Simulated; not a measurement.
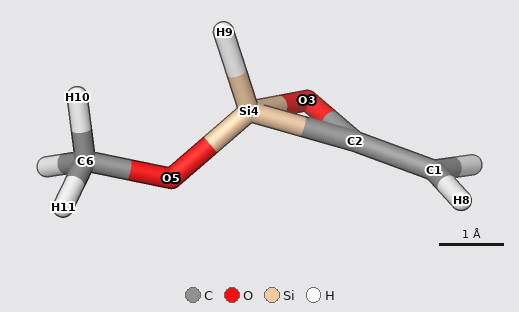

Figure 1. The input geometry (stick view, seen at a tilt; atoms are numbered from 1 in the order of the input).

**C3H6O2Si: single-point calculation**

System: C3H6O2Si, multiplicity 2, SMILES C=C1O[SiH]1OC.
Method: UKS B2GP-PLYP/6-31++G**.

The geometry comes from this level: PBE0-D4/def2-TZVP.

The input
```yaml
crystal:
  periodic: [false, false, false]
  atoms:
    - {symbol: C, position_ang: [-0.906927, -2.389345, 1.587006]}
    - {symbol: C, position_ang: [-0.318900, -1.304932, 1.124695]}
    - {symbol: O, position_ang: [1.073201, -1.034587, 0.989567]}
    - {symbol: Si, position_ang: [0.160867, 0.248259, 0.434040]}
    - {symbol: O, position_ang: [0.098955, 0.557270, -1.148607]}
    - {symbol: C, position_ang: [0.435446, 1.770873, -1.788605]}
    - {symbol: H, position_ang: [-0.328191, -3.239102, 1.932583]}
    - {symbol: H, position_ang: [-1.986438, -2.443065, 1.620835]}
    - {symbol: H, position_ang: [0.284100, 1.513473, 1.185598]}
    - {symbol: H, position_ang: [0.580587, 2.585599, -1.070968]}
    - {symbol: H, position_ang: [-0.371098, 2.043648, -2.470957]}
    - {symbol: H, position_ang: [1.355499, 1.636710, -2.361386]}
basis:
  gaussian: {orbitals: "6-31++G**"}
magnetization: {spin_polarized: true, initial_magnetization: 1}
hamiltonian: {xc: {name: B2GP-PLYP}}
accuracy: high
scf: {lower_state_search: full}
```

Machine: 4 threads of Intel Xeon, 15 GiB of memory available, shared host.

Run as:
```bash
dft run in.yaml --threads 4 --pin off --events-out ev --progress --plain --max-ram 10444MiB
```

Log
```
Error: a molecule whose nuclei and cores have a total charge of 54 cannot have a net charge of 0 together with 1 unpaired electrons
```

What the run reported

| quantity | value |
| --- | --- |
| outcome | refused by the program |

Diagnosis

This input holds a deliberate fault: the charge and multiplicity don't fit the number of electrons. The program refused the input: “a molecule whose nuclei and cores have a total charge of 54 cannot have a net charge of 0 together with 1 unpaired electrons”

The run behind this (12 atoms in its input) lasted 0.05 s of wall time on 4 threads of Intel Xeon 6975P-C. The machine was shared, so the time is rough. The program was a development build.
